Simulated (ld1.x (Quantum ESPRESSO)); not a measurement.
**Phosphorus: generating and testing a TM potential**

Aim: build the potential from the settings below, then test how well it stands in for the atom: other configurations, scattering, ghost states and the plane-wave cutoff that it needs.

Program: ld1.x (Quantum ESPRESSO) 7.5. Reference atom: PBEsol, scalar-relativistic, spherical and spin-unpolarised. All values are calculated.

### Step 1. The atom and the settings

The settings as typed:

| Property | Result |
| --- | --- |
| element | phosphorus (P, Z = 15) |
| type | norm-conserving Troullier–Martins (Kleinman–Bylander form) |
| frozen core | [He] |
| valence charge | 13 |
| reference configuration | 2s2 2p6 3s2 3p3 |
| partial waves | 2s (bound): rc 0.75 bohr; 3d channel at -0.1 Ry: rc 0.85 bohr; 2p (bound): rc 0.80 bohr |
| occupied shells without a wave | 3p, 3s |
| local potential | the p channel |
| core correction | not asked for |

### Step 2. Generating the potential

Contents of P.in:

```
 &input
   title='P', zed=15., rel=1, dft='PBESOL', iswitch=3,
   config='[Ne] 3s2 3p3 3d-2',
   nld=3, rlderiv=0.95, eminld=-15.0, emaxld=5.0, deld=0.04
 /
 &inputp
   pseudotype=2, tm=.true., lloc=1,
   nlcc=.false.,
   file_pseudopw='P.UPF', file_wfcaegen='ae.wfc', file_wfcncgen='nc.wfc', file_beta='beta', file_chi='chi'
 /
3
2S  1  0   2.00   0.00  0.75  0.75  0.0
3D  3  2  -2.00  -0.10  0.85  0.85  0.0
2P  2  1   6.00   0.00  0.80  0.80  0.0
 &test
   configts(1)='2s2 2p6 3s2 3p3'
 /
```

Run with:

```bash
$ ld1.x < P.in > P.out
```

The output, P.out (without the banner and most projector matrices):

```text
     Program LD1 v.7.5
     --------------------------- All-electron run ----------------------------

     P
     scalar relativistic calculation

     atomic number is 15.00
     dft =PBESOL   lsd =0 sic =0 latt =0  beta=0.20 tr2=1.0E-14
     Exchange-correlation= PBESOL
                           (   1   4  10   8   0   0   0)
     mesh =1147 r(mesh) = 101.18493 a.u. xmin = -7.00 dx = 0.01250
     1 Ry =  13.60569312 eV, c = 137.03599908

     n l     nl                  e(Ry)          e(Ha)          e(eV)
     1 0     1S 1( 2.00)      -152.8972       -76.4486     -2080.2726
     2 0     2S 1( 2.00)       -12.7571        -6.3785      -173.5690
     2 1     2P 1( 6.00)        -9.1382        -4.5691      -124.3309
     3 0     3S 1( 2.00)        -1.0229        -0.5114       -13.9170
     3 1     3P 1( 3.00)        -0.4027        -0.2014        -5.4796

     final scf error:  1.5E-15 reached in  22 iterations

     Etot =    -682.627528 Ry,    -341.313764 Ha,   -9287.620663 eV

     Ekin =     684.620664 Ry,     342.310332 Ha,    9314.738660 eV
     Encl =   -1629.358797 Ry,    -814.679399 Ha,  -22168.555779 eV
     Eh   =     306.879675 Ry,     153.439837 Ha,    4175.310679 eV
     Exc  =     -44.769070 Ry,     -22.384535 Ha,    -609.114222 eV

     normalization and overlap integrals

     s(1S/1S) =  1.000000  <r> =   0.1037  <r2> =    0.0145  r(max) =   0.0675
     s(2S/2S) =  1.000000  <r> =   0.5205  <r2> =    0.3231  r(max) =   0.4187
     s(2P/2P) =  1.000000  <r> =   0.4857  <r2> =    0.2962  r(max) =   0.3559
     s(3S/3S) =  1.000000  <r> =   1.8976  <r2> =    4.1944  r(max) =   1.5753
     s(3P/3P) =  1.000000  <r> =   2.3706  <r2> =    6.7667  r(max) =   1.8302

     ------------------------ End of All-electron run ------------------------

     --------------------- Generating NC pseudopotential ---------------------

      Generating local pot.: lloc=1, matching radius rcloc =   0.8000

      Wfc   2S  rcut= 0.753  Using Troullier-Martins method

      Wfc   3D  rcut= 0.854  Using Troullier-Martins method

     ------------------- End of pseudopotential generation -------------------

     [... the all-electron block is printed once more ...]


     Computing logarithmic derivative in   0.94954
     Computing logarithmic derivative in   0.94954
     Computing the partial wave expansion
     R is outside the sphere for l=    0 j= 0.00
       no projector for channel:   1
     R is outside the sphere for l=    2 j= 0.00

     ---------------------- Testing the pseudopotential ----------------------

     P
     scalar relativistic calculation

     atomic number is 15.00   valence charge is 13.00
     dft =PBESOL   lsd =0 sic =0 latt =0  beta=0.20 tr2=1.0E-14
     mesh =1147 r(mesh) = 101.18493 xmin = -7.00 dx = 0.01250

     n l     nl             e AE (Ry)        e PS (Ry)    De AE-PS (Ry)
     1 0     2S   1( 2.00)      -12.75708      -12.75714        0.00005
     2 1     2P   1( 6.00)       -9.13816       -9.13821        0.00006
     2 0     3S   1( 2.00)       -1.02288       -0.99927       -0.02361  !
     3 1     3P   1( 3.00)       -0.40274       -0.37561       -0.02713  !

     eps = 7.2E-15  iter = 32

     Etot =    -682.627528 Ry,    -341.313764 Ha,   -9287.620663 eV
     Etotps =  -246.219417 Ry,    -123.109708 Ha,   -3349.985824 eV

     Ekin =     173.459260 Ry,      86.729630 Ha,    2360.033468 eV
     Encl =    -590.804835 Ry,    -295.402417 Ha,   -8038.309278 eV
     Ehrt =     170.424422 Ry,      85.212211 Ha,    2318.742391 eV
     Ecxc =     -24.947844 Ry,     -12.473922 Ha,    -339.432710 eV
     Epseu=      25.649579 Ry,      12.824790 Ha,     348.980305 eV

     ---------------------- End of pseudopotential test ----------------------
```

Wall time 4.5 s (1 thread, shared host). This counts the later configuration tests of the new file too.

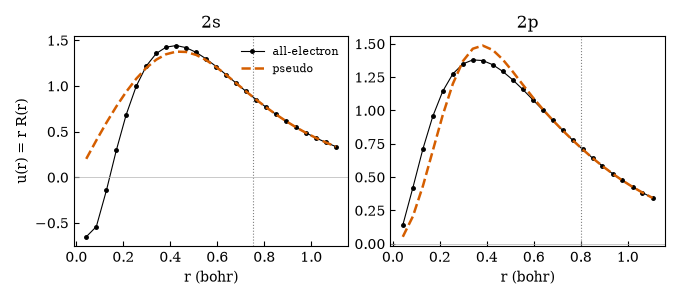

Bound waves of the atom and their pseudo partners (2s, 2p), with the matching radii dotted. The curves join 26 sampled radii.

### Step 3. Transferability test

Contents of P.test.in:

```
 &input
   title='P', zed=15., rel=1, dft='PBESOL', iswitch=2,
   config='[Ne] 3s2 3p3 3d-2'
 /
 &test
   file_pseudo='P.UPF', nconf=8,
   configts(1)='2s2 2p6 3s2 3p3',
   configts(2)='2s2 2p6 3s2 3p2',
   configts(3)='2s2 2p6 3s2 3p1',
   configts(4)='2s2 2p6 3s2 3p0',
   configts(5)='2s2 2p6 3s2 3p3.3',
   configts(6)='2s2 2p6 3s1 3p3',
   configts(7)='2s2 2p6 3s0 3p5',
   configts(8)='2s2 2p5 3s2 3p3'
 /
```

Run with:

```bash
$ ld1.x < P.test.in > P.test.out
```

P.test.out, the pseudopotential blocks:

```text
     ---------------------- Testing the pseudopotential ----------------------

     P
     scalar relativistic calculation

     atomic number is 15.00   valence charge is 13.00
     dft =PBESOL   lsd =0 sic =0 latt =0  beta=0.20 tr2=1.0E-14
     mesh =1147 r(mesh) = 101.18493 xmin = -7.00 dx = 0.01250

     n l     nl             e AE (Ry)        e PS (Ry)    De AE-PS (Ry)
     1 0     2S   1( 2.00)      -12.75708      -12.75714        0.00005
     2 1     2P   1( 6.00)       -9.13816       -9.13821        0.00006
     2 0     3S   1( 2.00)       -1.02288       -0.99927       -0.02361  !
     3 1     3P   1( 3.00)       -0.40274       -0.37561       -0.02713  !

     eps = 8.7E-15  iter = 34

     Etot =    -682.627529 Ry,    -341.313765 Ha,   -9287.620682 eV
     Etotps =  -246.219417 Ry,    -123.109708 Ha,   -3349.985828 eV

     Ekin =     173.459260 Ry,      86.729630 Ha,    2360.033462 eV
     Encl =    -590.804835 Ry,    -295.402417 Ha,   -8038.309277 eV
     Ehrt =     170.424422 Ry,      85.212211 Ha,    2318.742393 eV
     Ecxc =     -24.947844 Ry,     -12.473922 Ha,    -339.432710 eV
     Epseu=      25.649579 Ry,      12.824790 Ha,     348.980304 eV

     ---------------------- End of pseudopotential test ----------------------

     ---------------------- Testing the pseudopotential ----------------------

     P
     [...]
     n l     nl             e AE (Ry)        e PS (Ry)    De AE-PS (Ry)
     1 0     2S   1( 2.00)      -13.53773      -13.50973       -0.02800  !
     2 1     2P   1( 6.00)       -9.92029       -9.89091       -0.02939  !
     2 0     3S   1( 2.00)       -1.70722       -1.66582       -0.04140  !
     3 1     3P   1( 2.00)       -1.04225       -0.99498       -0.04726  !

     eps = 4.5E-15  iter = 26

     Etot =    -681.914725 Ry,    -340.957363 Ha,   -9277.922487 eV
     Etotps =  -245.543672 Ry,    -122.771836 Ha,   -3340.791845 eV
     dEtot_ae =       0.712804 Ry
     dEtot_ps =       0.675745 Ry,   Delta E=       0.037059 Ry

     [...]
     ---------------------- End of pseudopotential test ----------------------

     ---------------------- Testing the pseudopotential ----------------------

     P
     [...]
     n l     nl             e AE (Ry)        e PS (Ry)    De AE-PS (Ry)
     1 0     2S   1( 2.00)      -14.48530      -14.42443       -0.06087  !
     2 1     2P   1( 6.00)      -10.87084      -10.80594       -0.06490  !
     2 0     3S   1( 2.00)       -2.49135       -2.43152       -0.05983  !
     3 1     3P   1( 1.00)       -1.78162       -1.71200       -0.06963  !

     eps = 3.9E-15  iter = 31

     Etot =    -680.510043 Ry,    -340.255022 Ha,   -9258.810818 eV
     Etotps =  -244.197091 Ry,    -122.098545 Ha,   -3322.470681 eV
     dEtot_ae =       2.117486 Ry
     dEtot_ps =       2.022326 Ry,   Delta E=       0.095160 Ry

     [...]
     ---------------------- End of pseudopotential test ----------------------

     ---------------------- Testing the pseudopotential ----------------------

     P
     [...]
     n l     nl             e AE (Ry)        e PS (Ry)    De AE-PS (Ry)
     1 0     2S   1( 2.00)      -15.57769      -15.47686       -0.10083  !
     2 1     2P   1( 6.00)      -11.96794      -11.85897       -0.10897  !
     2 0     3S   1( 2.00)       -3.34810       -3.26746       -0.08064  !
     3 1     3P   1( 0.00)       -2.59566       -2.49945       -0.09621  !

     eps = 3.6E-15  iter = 30

     Etot =    -678.326721 Ry,    -339.163360 Ha,   -9229.105201 eV
     Etotps =  -242.096123 Ry,    -121.048062 Ha,   -3293.885556 eV
     dEtot_ae =       4.300809 Ry
     dEtot_ps =       4.123294 Ry,   Delta E=       0.177515 Ry

     [...]
     ---------------------- End of pseudopotential test ----------------------

     ---------------------- Testing the pseudopotential ----------------------

     P
     [...]
     n l     nl             e AE (Ry)        e PS (Ry)    De AE-PS (Ry)
     1 0     2S   1( 2.00)      -12.56166      -12.56964        0.00798  !
     2 1     2P   1( 6.00)       -8.94254       -8.95072        0.00818  !
     2 0     3S   1( 2.00)       -0.84353       -0.82556       -0.01798  !
     3 1     3P   1( 3.30)       -0.23614       -0.21498       -0.02116  !

     eps = 6.8E-15  iter = 33

     Etot =    -682.723009 Ry,    -341.361504 Ha,   -9288.919748 eV
     Etotps =  -246.307659 Ry,    -123.153829 Ha,   -3351.186420 eV
     dEtot_ae =      -0.095480 Ry
     dEtot_ps =      -0.088242 Ry,   Delta E=      -0.007238 Ry

     [...]
     ---------------------- End of pseudopotential test ----------------------

     ---------------------- Testing the pseudopotential ----------------------

     P
     [...]
     n l     nl             e AE (Ry)        e PS (Ry)    De AE-PS (Ry)
     1 0     2S   1( 2.00)      -13.64657      -13.63853       -0.00804  !
     2 1     2P   1( 6.00)      -10.02795      -10.02069       -0.00726  !
     2 0     3S   1( 1.00)       -1.75782       -1.72141       -0.03641  !
     3 1     3P   1( 3.00)       -1.08595       -1.04169       -0.04426  !

     eps = 7.1E-15  iter = 20

     Etot =    -681.246262 Ry,    -340.623131 Ha,   -9268.827582 eV
     Etotps =  -244.868338 Ry,    -122.434169 Ha,   -3331.603467 eV
     dEtot_ae =       1.381267 Ry
     dEtot_ps =       1.351079 Ry,   Delta E=       0.030189 Ry

     [...]
     ---------------------- End of pseudopotential test ----------------------

     ---------------------- Testing the pseudopotential ----------------------

     P
     [...]
     n l     nl             e AE (Ry)        e PS (Ry)    De AE-PS (Ry)
     1 0     2S   1( 2.00)      -12.97579      -13.01009        0.03429  !
     2 1     2P   1( 6.00)       -9.35475       -9.39308        0.03834  !
     2 0     3S   1( 0.00)       -1.12217       -1.10545       -0.01672  !
     3 1     3P   1( 5.00)       -0.48235       -0.45789       -0.02447  !

     eps = 5.4E-15  iter = 33

     Etot =    -681.366871 Ry,    -340.683435 Ha,   -9270.468546 eV
     Etotps =  -244.947355 Ry,    -122.473678 Ha,   -3332.678548 eV
     dEtot_ae =       1.260659 Ry
     dEtot_ps =       1.272062 Ry,   Delta E=      -0.011403 Ry

     [...]
     ---------------------- End of pseudopotential test ----------------------

     ---------------------- Testing the pseudopotential ----------------------

     P
     [...]
     n l     nl             e AE (Ry)        e PS (Ry)    De AE-PS (Ry)
     1 0     2S   1( 2.00)      -15.02970      -15.08148        0.05178  !
     2 1     2P   1( 5.00)      -11.51990      -11.51085       -0.00905  !
     2 0     3S   1( 2.00)       -1.93937       -1.90939       -0.02998  !
     3 1     3P   1( 3.00)       -1.21713       -1.15782       -0.05931  !

     eps = 8.8E-15  iter = 17

     Etot =    -672.327375 Ry,    -336.163687 Ha,   -9147.479936 eV
     Etotps =  -235.920271 Ry,    -117.960135 Ha,   -3209.858803 eV
     dEtot_ae =      10.300155 Ry
     dEtot_ps =      10.299146 Ry,   Delta E=       0.001009 Ry

     [...]
     ---------------------- End of pseudopotential test ----------------------
```

Excitation and ionisation energies from 2s2 2p6 3s2 3p3, with the error of the potential. The frozen-core shift comes from a second all-electron run, not shown, with the core orbitals held at their reference shape; it is that run's ΔE less the relaxed one.

| valence configuration | charge | ΔE all-electron (eV) | error AE − PS (meV) | frozen-core shift (meV) |
| --- | --- | --- | --- | --- |
| 2s2 2p6 3s2 3p2 | +1 | 9.698 | +504 | 0.0 |
| 2s2 2p6 3s2 3p1 | +2 | 28.810 | +1295 | 0.0 |
| 2s2 2p6 3s2 3p0 | +3 | 58.515 | +2415 | 0.0 |
| 2s2 2p6 3s2 3p3.3 | -0.3 | -1.299 | -98 | 0.0 |
| 2s2 2p6 3s1 3p3 | +1 | 18.793 | +411 | 0.0 |
| 2s2 2p6 3s0 3p5 | 0 | 17.152 | -155 | +0.1 |
| 2s2 2p5 3s2 3p3 | +1 | 140.141 | +14 | +1.2 |

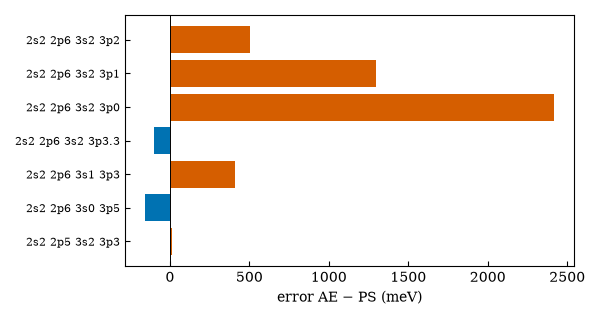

Error of the potential in each test configuration.

### Step 4. Does it scatter like the atom?

Taken from the files of the generation run. The phase is arctan(r·u′/u) with u = r·R, unwrapped, with energies in Ry. A pole is an energy at which the radial function vanishes at the test radius. The pseudo phase is shifted by a multiple of π to meet the all-electron one at the reference energy. Levels narrower than the energy grid can be missing from the poles. The last column is the largest difference on the grid between −1 and +1 Ry.

| channel | radius (bohr) | reference (Ry) | poles AE | poles PS | window around the reference with phases within 0.05 rad (Ry) | largest difference near zero (rad) |
| --- | --- | --- | --- | --- | --- | --- |
| s | 0.95 | -12.76 | -10.85 | -10.83 | below 4.4 | 0.021 |
| p | 0.95 | -9.14 | -7.56 | -7.53 | below 1.5 | 0.042 |
| d | 0.95 | -0.10 | none | none | the whole range | 0.000 |

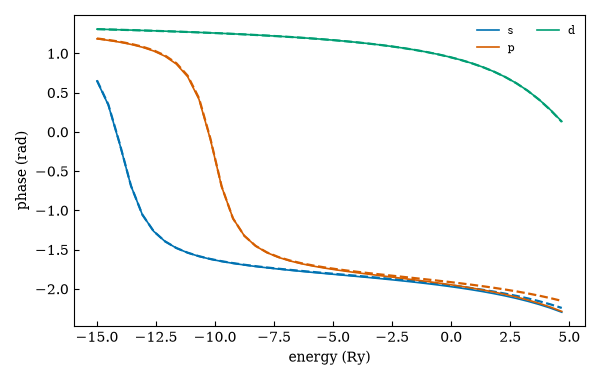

All-electron (solid) and pseudo (dashed) phases against energy.

### Step 5. Plane-wave convergence, by spherical Bessel functions

A separate test, outside the generator: the pseudo-atom's Hamiltonian at the reference potential is diagonalised in spherical Bessel functions j_l(qr) that vanish at 20 bohr, with q² up to the cutoff.

All-electron valence levels (Ry): 2s -12.7571, 3s -1.0229, 2p -9.1382, 3p -0.4027. The lowest levels of each channel (Ry) by cutoff; the last column sums, over occupied levels, occupation times the distance from the level at 400 Ry. A positive value at high cutoff is not a bound level.

| cutoff (Ry) | s #1 | s #2 | d #1 | p #1 | p #2 | f #1 | Σ f·Δε (mRy) |
| --- | --- | --- | --- | --- | --- | --- | --- |
| 8 | -7.6477 | -0.4260 | 0.0654 | -1.1497 | 0.0097 | 0.1146 | 60447.5 |
| 15 | -10.0859 | -0.6763 | 0.0653 | -1.9403 | -0.0139 | 0.1146 | 50256.5 |
| 25 | -11.8221 | -0.8788 | 0.0651 | -2.7846 | -0.0474 | 0.1146 | 41212.3 |
| 40 | -12.6221 | -0.9812 | 0.0651 | -3.8834 | -0.1018 | 0.1146 | 32651.9 |
| 55 | -12.7266 | -0.9964 | 0.0650 | -4.9977 | -0.1628 | 0.1146 | 25543.3 |
| 90 | -12.7358 | -0.9979 | 0.0650 | -7.1381 | -0.2771 | 0.1146 | 12337.1 |
| 120 | -12.7473 | -0.9980 | 0.0650 | -8.3143 | -0.3338 | 0.1146 | 5086.5 |
| 180 | -12.7563 | -0.9984 | 0.0650 | -9.0327 | -0.3686 | 0.1146 | 653.0 |
| 260 | -12.7567 | -0.9992 | 0.0650 | -9.1359 | -0.3754 | 0.1146 | 10.9 |
| 300 | -12.7570 | -0.9993 | 0.0650 | -9.1364 | -0.3755 | 0.1146 | 6.5 |
| 400 | -12.7572 | -0.9993 | 0.0650 | -9.1374 | -0.3755 | 0.1146 | 0.0 |

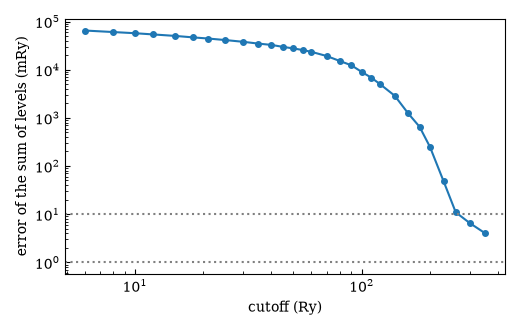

Occupation-weighted error of the valence levels against the cutoff; the dotted lines mark 10 and 1 mRy.

The sum stays within 10 mRy from 300 Ry and within 1 mRy only somewhere over 300 Ry. The sum leaves out empty levels, which can need more. Ghost test: no level below the all-electron spectrum of its channel (s, d, p, f tested).

### Step 6. Results

| quantity | value |
| --- | --- |
| cutoffs for 10 and 1 mRy, occupied levels | 300 Ry and over 300 Ry |
| bound ghosts | none found |
| largest miss of a reference level | 369 meV (3p) |
| largest test error (AE − PS) | +2415 meV, for 2s2 2p6 3s2 3p0 |
| largest phase difference near zero energy, channels read | 0.042 rad |

In words: Already in the reference configuration the 3p level is off by 369 meV; it has no partial wave or projector of its own. By total energies transferability is poor: the largest error is 2415 meV on 58.5 eV, for 2s2 2p6 3s2 3p0. That test lies far up in energy; among those under 40 eV, nearer to bonding, the largest error is 1295 meV. Freezing the core alone would shift it much less, so the error comes from the pseudisation. The potential is very hard: the looser tolerance needs 300 Ry. The tighter tolerance needs over 300 Ry, and converged work needs a cutoff nearer that. The slowest occupied level is 2p: taken alone it needs over 300 Ry to come within 1 mRy, against 230 Ry for 3p. The Bessel-basis test finds no level below the valence levels. Of the channels read, p scatters worst near zero energy, by up to 0.04 rad. These are tests on the free atom; a crystal test is still owed.
